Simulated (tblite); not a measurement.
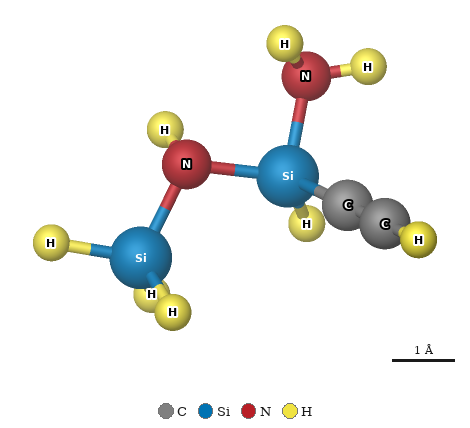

Fig. 1: The structure as given in the input (ball-and-stick view, seen at a tilt).

**C2H8N2Si2: geometry relaxation (part 1 of 4)**

- system: C2H8N2Si2
- method: GFN2-xTB geometry optimisation, gas phase (tblite 0.8.0)

## The input
```
{"job": {"kind": "relax", "xc": "GFN2-xTB", "basis": "xTB"}, "charge": 0, "multiplicity": 1}
C     -2.017100     1.230800    -1.809800
C     -1.372900     0.495800    -1.141300
Si    -0.348500    -0.649200    -0.071300
N     -1.348500    -1.277800     1.128400
N      0.688800     0.142400     0.973100
Si     2.098800     0.561300     0.138200
H     -2.606000     1.900900    -2.410700
H      0.270400    -1.776300    -0.772800
H     -1.656800    -0.496400     1.693500
H     -2.189000    -1.659100     0.702400
H      0.914100    -0.514100     1.702300
H      2.771500    -0.672000    -0.332400
H      2.985600     1.229500     1.128200
H      1.808900     1.483900    -0.979900
```

The first line tells a small driver script what to run in tblite; the rest is the geometry in Å.

Machine: 1 CPU thread, shared host.

Command:
```bash
OMP_NUM_THREADS=1 python <driver script> task.json out
```

## What the program printed
```
step      E/eV     max force
  0    -479.37484    2.751
  1    -479.40134    6.036
  2    -479.60649    1.342
  3    -479.66223    0.707
  4    -479.74112    0.992
  5    -479.85489    0.927
  6    -479.91290    0.690
  7    -479.96146    0.475
  8    -479.98876    0.423
  9    -480.00919    0.384
 10    -480.02544    0.383
 11    -480.04357    0.326
 12    -480.06247    0.448
 13    -480.07795    0.366
 14    -480.08700    0.249
 15    -480.09268    0.194
 16    -480.09740    0.188
 17    -480.10266    0.270
 18    -480.10808    0.194
 19    -480.11279    0.215
 20    -480.11602    0.167
 21    -480.11844    0.133
 22    -480.12010    0.122
 23    -480.12156    0.078
 24    -480.12252    0.074
 25    -480.12322    0.064
 26    -480.12389    0.071
 27    -480.12473    0.084
 28    -480.12565    0.080
 29    -480.12653    0.086
 30    -480.12745    0.112
 31    -480.12869    0.138
 32    -480.13022    0.134
 33    -480.13148    0.083
 34    -480.13212    0.046
 35    -480.13250    0.047
 36    -480.13292    0.056
 37    -480.13352    0.070
 38    -480.13413    0.065
 39    -480.13454    0.046
 40    -480.13477    0.045
 41    -480.13502    0.051
 42    -480.13544    0.070
 43    -480.13597    0.082
 44    -480.13636    0.057
 45    -480.13654    0.026
 46    -480.13665    0.033
 47    -480.13680    0.043
 48    -480.13701    0.057
 49    -480.13720    0.047
 50    -480.13734    0.035
 51    -480.13746    0.039
 52    -480.13765    0.056
 53    -480.13796    0.067
 54    -480.13832    0.064
 55    -480.13861    0.045
 56    -480.13884    0.043
 57    -480.13913    0.062
 58    -480.13963    0.098
 59    -480.14034    0.110
 60    -480.14094    0.062
 61    -480.14121    0.086
 62    -480.14136    0.050
 63    -480.14153    0.051
 64    -480.14223    0.064
 65    -480.14267    0.055
 66    -480.14305    0.043
 67    -480.14319    0.028
 68    -480.14331    0.028
 69    -480.14349    0.029
 70    -480.14374    0.052
 71    -480.14399    0.059
 72    -480.14417    0.044
 73    -480.14426    0.020
 74    -480.14430    0.023
 75    -480.14433    0.017
 76    -480.14436    0.018
 77    -480.14440    0.022
 78    -480.14447    0.018
 79    -480.14454    0.015
 80    -480.14459    0.015
 81    -480.14463    0.017
 82    -480.14466    0.018
 83    -480.14473    0.023
 84    -480.14484    0.030
 85    -480.14499    0.030
 86    -480.14510    0.021
 87    -480.14515    0.018
 88    -480.14519    0.017
 89    -480.14524    0.020
 90    -480.14534    0.027
 91    -480.14545    0.030
 92    -480.14552    0.017
 93    -480.14555    0.013
 94    -480.14556    0.011
 95    -480.14557    0.009
```

## Trajectory as extended XYZ (Å, eV, eV/Å), 57 of the 96 frames kept, from step=0 to step=95
```
14
Properties=species:S:1:pos:R:3:forces:R:3 step=0 energy=-479.37484
C    -2.0171    1.2308   -1.8098   -1.4890   1.7170  -1.5500
C    -1.3729    0.4958   -1.1413    1.6670  -1.2900   1.0720
Si   -0.3485   -0.6492   -0.0713   -1.0660  -0.5440  -2.2630
N    -1.3485   -1.2778    1.1284   -2.0400  -0.6640   0.5380
N     0.6888    0.1424    0.9731    1.0150   0.7730   0.9730
Si    2.0988    0.5613    0.1382    2.0890   1.0000  -0.3840
H    -2.6060    1.9009   -2.4107    0.3820  -0.5040   0.4470
H     0.2704   -1.7763   -0.7728   -0.1940   0.0450  -0.2370
H    -1.6568   -0.4964    1.6935   -0.1110  -0.2590   0.4120
H    -2.1890   -1.6591    0.7024    0.0900  -0.2730   0.4920
H     0.9141   -0.5141    1.7023   -0.0570   0.2160   0.5510
H     2.7715   -0.6720   -0.3324    0.0020   0.2950  -0.0960
H     2.9856    1.2295    1.1282   -0.2450  -0.1790  -0.2510
H     1.8089    1.4839   -0.9799   -0.0430  -0.3330   0.2950
14
Properties=species:S:1:pos:R:3:forces:R:3 step=2 energy=-479.60649
C    -2.0221    1.2373   -1.8157   -0.3990   0.4660  -0.4370
C    -1.3602    0.4981   -1.1466    0.5450  -0.1440  -0.0400
Si   -0.3705   -0.6652   -0.1137   -0.0970   0.0980   1.0100
N    -1.3918   -1.2912    1.1397    0.4610   0.2630  -0.2090
N     0.7124    0.1597    0.9888    0.1520  -0.1930  -0.9750
Si    2.1503    0.5855    0.1303    0.3560   0.0770   0.1140
H    -2.6029    1.8954   -2.4058    0.0660  -0.1170   0.1290
H     0.2656   -1.7765   -0.7804   -0.0640  -0.2190  -0.3950
H    -1.6609   -0.5029    1.7057   -0.2710  -0.1220   0.4250
H    -2.1945   -1.6698    0.7133   -1.1590  -0.6770  -0.0030
H     0.9129   -0.5085    1.7181   -0.0170   0.2710   0.3520
H     2.7723   -0.6641   -0.3356    0.1720   0.1850  -0.1700
H     2.9809    1.2259    1.1228    0.2810   0.1830   0.1820
H     1.8077    1.4756   -0.9728   -0.0250  -0.0710   0.0160
14
Properties=species:S:1:pos:R:3:forces:R:3 step=3 energy=-479.66223
C    -2.0234    1.2391   -1.8176   -0.2680   0.3230  -0.3050
C    -1.3560    0.5010   -1.1518    0.5810  -0.2170   0.0490
Si   -0.3725   -0.6651   -0.1006   -0.0180   0.0720   0.1970
N    -1.3871   -1.2880    1.1372   -0.6680  -0.1560  -0.1720
N     0.7157    0.1579    0.9753    0.3390  -0.3180  -0.3820
Si    2.1582    0.5880    0.1316    0.3210   0.0660   0.0120
H    -2.6027    1.8945   -2.4046   -0.0180  -0.0200   0.0350
H     0.2644   -1.7797   -0.7865   -0.1630  -0.0630  -0.2750
H    -1.6650   -0.5050    1.7124   -0.2160  -0.2330   0.3350
H    -2.2117   -1.6802    0.7137   -0.2960  -0.2780   0.3800
H     0.9126   -0.5045    1.7242   -0.0750   0.5220   0.0640
H     2.7748   -0.6610   -0.3382    0.1980   0.1640  -0.1670
H     2.9847    1.2283    1.1251    0.2910   0.1940   0.2110
H     1.8073    1.4741   -0.9722   -0.0090  -0.0570   0.0190
14
Properties=species:S:1:pos:R:3:forces:R:3 step=5 energy=-479.85489
C    -2.0251    1.2448   -1.8248    0.3560  -0.2970   0.2470
C    -1.3075    0.5166   -1.1878    0.1260   0.0070  -0.0010
Si   -0.3907   -0.6736   -0.0723   -0.0550  -0.2180  -0.8360
N    -1.4508   -1.2928    1.1269   -0.9000  -0.2230  -0.0180
N     0.7682    0.1331    0.9145    0.1460  -0.3390   0.5190
Si    2.2312    0.6108    0.1319   -0.2400  -0.1430  -0.0440
H    -2.6086    1.8944   -2.4022   -0.1350   0.1310  -0.1230
H     0.2407   -1.7913   -0.8304   -0.4070   0.2750   0.1050
H    -1.6992   -0.5412    1.7652   -0.2290  -0.4480   0.0170
H    -2.2946   -1.7409    0.7528    0.5160   0.3280   0.4920
H     0.9053   -0.4408    1.7538    0.0080   0.6320  -0.3220
H     2.8035   -0.6341   -0.3637    0.4360  -0.0130  -0.1990
H     3.0215    1.2525    1.1498    0.2970   0.1950   0.2230
H     1.8054    1.4620   -0.9659    0.0800   0.1150  -0.0610
14
Properties=species:S:1:pos:R:3:forces:R:3 step=7 energy=-479.96146
C    -2.0146    1.2427   -1.8258    0.2010  -0.0860   0.0520
C    -1.2636    0.5265   -1.2124   -0.0910   0.0210   0.0620
Si   -0.4100   -0.6904   -0.0758   -0.1140  -0.1040  -0.2520
N    -1.5164   -1.2971    1.1158    0.1540   0.1060  -0.0930
N     0.8055    0.0998    0.8802   -0.2850  -0.0840   0.0040
Si    2.2737    0.6211    0.1341   -0.2590  -0.1240   0.0750
H    -2.6147    1.8954   -2.4014    0.1020  -0.0950   0.0720
H     0.2015   -1.7889   -0.8596   -0.3470   0.1160   0.1110
H    -1.7397   -0.5913    1.8069   -0.2030  -0.2810  -0.0170
H    -2.3480   -1.7766    0.7994    0.1510   0.1790   0.1100
H     0.9027   -0.3664    1.7686    0.0660   0.1950   0.1090
H     2.8509   -0.6137   -0.3941    0.4550   0.0600  -0.1220
H     3.0628    1.2788    1.1764    0.0110  -0.0360  -0.1130
H     1.8092    1.4595   -0.9642    0.1580   0.1330   0.0000
14
Properties=species:S:1:pos:R:3:forces:R:3 step=8 energy=-479.98876
C    -2.0073    1.2411   -1.8260    0.0540   0.0570  -0.0710
C    -1.2510    0.5287   -1.2172   -0.0830  -0.0220   0.1000
Si   -0.4184   -0.6978   -0.0823   -0.1310   0.0290   0.0480
N    -1.5328   -1.2956    1.1095    0.3920   0.1450  -0.0680
N     0.8094    0.0863    0.8692   -0.2810  -0.0170  -0.0970
Si    2.2789    0.6205    0.1369   -0.1440  -0.1020   0.0280
H    -2.6140    1.8932   -2.3993    0.1580  -0.1350   0.1080
H     0.1804   -1.7851   -0.8658   -0.2530  -0.0590   0.0140
H    -1.7576   -0.6143    1.8193   -0.1310  -0.1280   0.0400
H    -2.3605   -1.7827    0.8170   -0.0370   0.0170  -0.0660
H     0.9037   -0.3377    1.7752    0.0100   0.0890   0.1860
H     2.8775   -0.6061   -0.4069    0.3800   0.1540  -0.0500
H     3.0765    1.2866    1.1823   -0.1120  -0.1280  -0.2250
H     1.8144    1.4624   -0.9639    0.1780   0.1010   0.0520
14
Properties=species:S:1:pos:R:3:forces:R:3 step=10 energy=-480.02544
C    -1.9930    1.2401   -1.8281   -0.0520   0.1140  -0.1070
C    -1.2402    0.5302   -1.2172   -0.0510  -0.0270   0.0890
Si   -0.4345   -0.7037   -0.0905   -0.0140   0.1140   0.2660
N    -1.5414   -1.2898    1.0997    0.0860  -0.0470   0.1410
N     0.8018    0.0662    0.8559    0.0290   0.1010  -0.0190
Si    2.2750    0.6118    0.1399    0.0410  -0.0620  -0.1060
H    -2.6059    1.8854   -2.3929    0.0680  -0.0020  -0.0110
H     0.1382   -1.7851   -0.8734   -0.1230  -0.2700  -0.1170
H    -1.7862   -0.6507    1.8371    0.0530   0.0860   0.1010
H    -2.3712   -1.7871    0.8367   -0.0300  -0.1130  -0.2380
H     0.9033   -0.2927    1.7894   -0.1350   0.0070   0.0990
H     2.9340   -0.5863   -0.4254    0.1950   0.2460   0.0560
H     3.0873    1.2888    1.1772   -0.2200  -0.1920  -0.2480
H     1.8322    1.4724   -0.9604    0.1540   0.0440   0.0940
14
Properties=species:S:1:pos:R:3:forces:R:3 step=12 energy=-480.06247
C    -1.9791    1.2431   -1.8337    0.0100  -0.0090   0.0220
C    -1.2439    0.5304   -1.2072   -0.0320   0.0180   0.0370
Si   -0.4473   -0.7019   -0.0854    0.1430  -0.1220   0.1160
N    -1.5395   -1.2901    1.1052   -0.2880  -0.2290   0.2550
N     0.7916    0.0600    0.8532    0.2710   0.0950   0.1370
Si    2.2653    0.5957    0.1327    0.1010  -0.0170  -0.1910
H    -2.5934    1.8801   -2.3903   -0.1040   0.2070  -0.2040
H     0.0891   -1.8042   -0.8825   -0.1330  -0.1210  -0.0080
H    -1.8039   -0.6736    1.8550    0.1250   0.1300   0.0840
H    -2.3683   -1.7904    0.8310    0.0870  -0.0770  -0.2020
H     0.8920   -0.2577    1.8065   -0.1920   0.0180  -0.1110
H     3.0006   -0.5508   -0.4348    0.0500   0.1150   0.0410
H     3.0739    1.2715    1.1487   -0.0800  -0.0490   0.0320
H     1.8622    1.4877   -0.9504    0.0400   0.0420  -0.0070
14
Properties=species:S:1:pos:R:3:forces:R:3 step=14 energy=-480.08700
C    -1.9706    1.2473   -1.8387    0.0030  -0.0250   0.0520
C    -1.2468    0.5321   -1.1988   -0.0660   0.0070   0.0510
Si   -0.4514   -0.7083   -0.0704    0.0200  -0.1180   0.0040
N    -1.5500   -1.3016    1.1221   -0.0870  -0.1080   0.0910
N     0.7996    0.0605    0.8519    0.0890  -0.0660   0.0380
Si    2.2692    0.5855    0.1171    0.0520   0.0590  -0.0630
H    -2.5880    1.8861   -2.3984    0.0170   0.0970  -0.1150
H     0.0445   -1.8260   -0.8911   -0.1330   0.0310   0.1260
H    -1.8116   -0.6841    1.8755    0.0540   0.0000  -0.0330
H    -2.3690   -1.8019    0.8154    0.0850   0.0160  -0.0520
H     0.8730   -0.2305    1.8167   -0.0850   0.0410  -0.1480
H     3.0534   -0.5179   -0.4411    0.0360  -0.0860  -0.0480
H     3.0612    1.2573    1.1318    0.0600   0.0760   0.2290
H     1.8859    1.5011   -0.9440   -0.0450   0.0740  -0.1310
14
Properties=species:S:1:pos:R:3:forces:R:3 step=15 energy=-480.09268
C    -1.9692    1.2484   -1.8394   -0.0160  -0.0020   0.0340
C    -1.2468    0.5328   -1.1967   -0.0880  -0.0060   0.0650
Si   -0.4524   -0.7131   -0.0648   -0.0570  -0.0220  -0.0040
N    -1.5563   -1.3070    1.1277    0.0740  -0.0400   0.0120
N     0.8057    0.0581    0.8498    0.0070  -0.0910  -0.0990
Si    2.2741    0.5854    0.1120    0.0540   0.0920   0.0210
H    -2.5866    1.8900   -2.4031    0.1020   0.0100  -0.0370
H     0.0303   -1.8307   -0.8916   -0.1100   0.0180   0.1280
H    -1.8134   -0.6876    1.8814    0.0120  -0.0300  -0.0500
H    -2.3710   -1.8067    0.8117    0.0390   0.0260  -0.0170
H     0.8663   -0.2211    1.8164   -0.0320   0.0250  -0.0580
H     3.0673   -0.5117   -0.4447    0.0250  -0.0940  -0.0530
H     3.0614    1.2571    1.1350    0.0330   0.0540   0.1830
H     1.8899    1.5055   -0.9457   -0.0440   0.0600  -0.1230
14
Properties=species:S:1:pos:R:3:forces:R:3 step=17 energy=-480.10266
C    -1.9675    1.2504   -1.8384   -0.0380   0.0360  -0.0030
C    -1.2514    0.5334   -1.1889   -0.1040  -0.0240   0.0800
Si   -0.4587   -0.7210   -0.0565   -0.1060   0.1470  -0.0150
N    -1.5631   -1.3183    1.1371    0.2240   0.0130  -0.0670
N     0.8174    0.0461    0.8385   -0.0150  -0.0610  -0.2630
Si    2.2865    0.5912    0.1055    0.0490   0.0750   0.0740
H    -2.5770    1.8964   -2.4127    0.1760  -0.0780   0.0480
H    -0.0021   -1.8382   -0.8856   -0.0450  -0.0710   0.0610
H    -1.8174   -0.6976    1.8895   -0.0460  -0.0340  -0.0270
H    -2.3731   -1.8138    0.8064   -0.0240   0.0230   0.0250
H     0.8533   -0.2003    1.8119    0.0400   0.0040   0.0640
H     3.0934   -0.5053   -0.4547   -0.0590   0.0210   0.0040
H     3.0643    1.2603    1.1515   -0.0610  -0.0220   0.0310
H     1.8948    1.5161   -0.9556    0.0080  -0.0280  -0.0110
14
Properties=species:S:1:pos:R:3:forces:R:3 step=19 energy=-480.11279
C    -1.9672    1.2529   -1.8350   -0.0080   0.0180   0.0030
C    -1.2705    0.5318   -1.1711   -0.0740   0.0090   0.0310
Si   -0.4693   -0.7200   -0.0521    0.0150   0.0740  -0.0480
N    -1.5532   -1.3320    1.1468    0.0590  -0.0130  -0.0260
N     0.8272    0.0302    0.8196    0.0630   0.0290  -0.2030
Si    2.2973    0.6004    0.1011    0.0100  -0.0060   0.0190
H    -2.5543    1.9010   -2.4232    0.0760   0.0040  -0.0100
H    -0.0400   -1.8511   -0.8691    0.0060  -0.1080  -0.0250
H    -1.8200   -0.7070    1.8906   -0.0530  -0.0230   0.0210
H    -2.3658   -1.8135    0.7978   -0.0050   0.0130   0.0770
H     0.8408   -0.1818    1.8018    0.0780   0.0120   0.0550
H     3.1142   -0.4987   -0.4623   -0.1290   0.1400   0.0570
H     3.0590    1.2601    1.1714   -0.1000  -0.0430  -0.0590
H     1.9010    1.5272   -0.9683    0.0620  -0.1060   0.1090
14
Properties=species:S:1:pos:R:3:forces:R:3 step=20 energy=-480.11602
C    -1.9670    1.2540   -1.8340    0.0000   0.0110   0.0050
C    -1.2782    0.5314   -1.1649   -0.0470   0.0150   0.0180
Si   -0.4723   -0.7175   -0.0527    0.0610  -0.0330  -0.0500
N    -1.5480   -1.3357    1.1490   -0.0290  -0.0070   0.0120
N     0.8304    0.0263    0.8116    0.0540   0.0190  -0.0050
Si    2.2999    0.6026    0.1003    0.0000  -0.0200  -0.0110
H    -2.5457    1.9019   -2.4260    0.0140   0.0630  -0.0590
H    -0.0507   -1.8573   -0.8647    0.0060  -0.0750  -0.0280
H    -1.8217   -0.7102    1.8907   -0.0280  -0.0260   0.0180
H    -2.3629   -1.8124    0.7968    0.0180   0.0040   0.0800
H     0.8391   -0.1765    1.7993    0.0770   0.0370  -0.0890
H     3.1175   -0.4934   -0.4629   -0.1090   0.1180   0.0460
H     3.0545    1.2583    1.1747   -0.0770  -0.0200  -0.0330
H     1.9046    1.5281   -0.9692    0.0600  -0.0870   0.0970
14
Properties=species:S:1:pos:R:3:forces:R:3 step=22 energy=-480.12010
C    -1.9678    1.2564   -1.8332    0.0050   0.0140  -0.0040
C    -1.2890    0.5313   -1.1572   -0.0140   0.0110  -0.0030
Si   -0.4723   -0.7172   -0.0552    0.0390  -0.1150  -0.0140
N    -1.5421   -1.3388    1.1518   -0.0650   0.0120   0.0240
N     0.8350    0.0238    0.8026   -0.0250  -0.0040   0.0730
Si    2.3022    0.6044    0.0996   -0.0300  -0.0030   0.0110
H    -2.5358    1.9061   -2.4319   -0.0160   0.0820  -0.0680
H    -0.0601   -1.8675   -0.8613    0.0040  -0.0240  -0.0230
H    -1.8242   -0.7140    1.8911    0.0120  -0.0080   0.0230
H    -2.3593   -1.8113    0.7994    0.0220  -0.0270   0.0550
H     0.8422   -0.1708    1.7922    0.0610   0.0290  -0.0960
H     3.1142   -0.4833   -0.4611   -0.0030  -0.0100  -0.0170
H     3.0454    1.2557    1.1767   -0.0140   0.0320   0.0400
H     1.9110    1.5248   -0.9657    0.0250   0.0090  -0.0030
14
Properties=species:S:1:pos:R:3:forces:R:3 step=24 energy=-480.12252
C    -1.9669    1.2601   -1.8338    0.0100   0.0220  -0.0180
C    -1.2948    0.5326   -1.1523   -0.0150  -0.0080  -0.0130
Si   -0.4740   -0.7251   -0.0553   -0.0480  -0.0160   0.0010
N    -1.5457   -1.3416    1.1553   -0.0010   0.0220   0.0080
N     0.8402    0.0171    0.7931   -0.0600  -0.0120   0.0120
Si    2.3070    0.6067    0.0996   -0.0260   0.0040   0.0220
H    -2.5272    1.9139   -2.4405    0.0350   0.0130   0.0060
H    -0.0760   -1.8785   -0.8626    0.0190  -0.0220  -0.0250
H    -1.8300   -0.7233    1.8986    0.0360   0.0250   0.0260
H    -2.3616   -1.8172    0.8071   -0.0050  -0.0530   0.0200
H     0.8459   -0.1551    1.7846    0.0310  -0.0090  -0.0050
H     3.1221   -0.4729   -0.4652    0.0290  -0.0500  -0.0220
H     3.0410    1.2576    1.1838   -0.0150   0.0260   0.0310
H     1.9193    1.5252   -0.9645    0.0090   0.0590  -0.0440
14
Properties=species:S:1:pos:R:3:forces:R:3 step=25 energy=-480.12322
C    -1.9661    1.2617   -1.8344    0.0150   0.0190  -0.0170
C    -1.2967    0.5329   -1.1512   -0.0140  -0.0190  -0.0120
Si   -0.4758   -0.7283   -0.0554   -0.0610   0.0200  -0.0030
N    -1.5476   -1.3420    1.1566    0.0110   0.0130   0.0030
N     0.8406    0.0143    0.7903   -0.0430  -0.0020  -0.0320
Si    2.3080    0.6075    0.1000   -0.0160   0.0010   0.0000
H    -2.5237    1.9168   -2.4432    0.0460  -0.0020   0.0230
H    -0.0812   -1.8825   -0.8637    0.0200  -0.0160  -0.0200
H    -1.8312   -0.7261    1.9019    0.0380   0.0300   0.0230
H    -2.3625   -1.8206    0.8103   -0.0070  -0.0510   0.0190
H     0.8477   -0.1497    1.7821    0.0130  -0.0270   0.0370
H     3.1261   -0.4707   -0.4674    0.0120  -0.0290  -0.0040
H     3.0397    1.2592    1.1872   -0.0270   0.0130   0.0120
H     1.9222    1.5270   -0.9654    0.0130   0.0490  -0.0280
14
Properties=species:S:1:pos:R:3:forces:R:3 step=27 energy=-480.12473
C    -1.9640    1.2655   -1.8360    0.0290   0.0000  -0.0050
C    -1.3031    0.5317   -1.1497    0.0000  -0.0320  -0.0160
Si   -0.4810   -0.7331   -0.0573   -0.0260   0.0290  -0.0070
N    -1.5490   -1.3417    1.1595    0.0080  -0.0140  -0.0050
N     0.8370    0.0116    0.7859    0.0100   0.0230  -0.0720
Si    2.3062    0.6087    0.1006    0.0000   0.0020  -0.0510
H    -2.5150    1.9233   -2.4472    0.0350   0.0080   0.0190
H    -0.0847   -1.8898   -0.8659    0.0000   0.0250   0.0060
H    -1.8280   -0.7259    1.9069    0.0230   0.0160   0.0040
H    -2.3614   -1.8282    0.8174   -0.0010  -0.0260   0.0460
H     0.8533   -0.1466    1.7780   -0.0330  -0.0510   0.0580
H     3.1281   -0.4705   -0.4693   -0.0210   0.0200   0.0280
H     3.0331    1.2621    1.1931   -0.0450  -0.0120  -0.0220
H     1.9278    1.5325   -0.9681    0.0210   0.0110   0.0170
```

The GFN2-xTB geometry optimisation behind this (14 atoms in its input) took 0.5 s (wall time) on one thread of Arm Neoverse V2, with a peak memory of 0.17 GiB. The machine was shared with other jobs, which can slow a run.
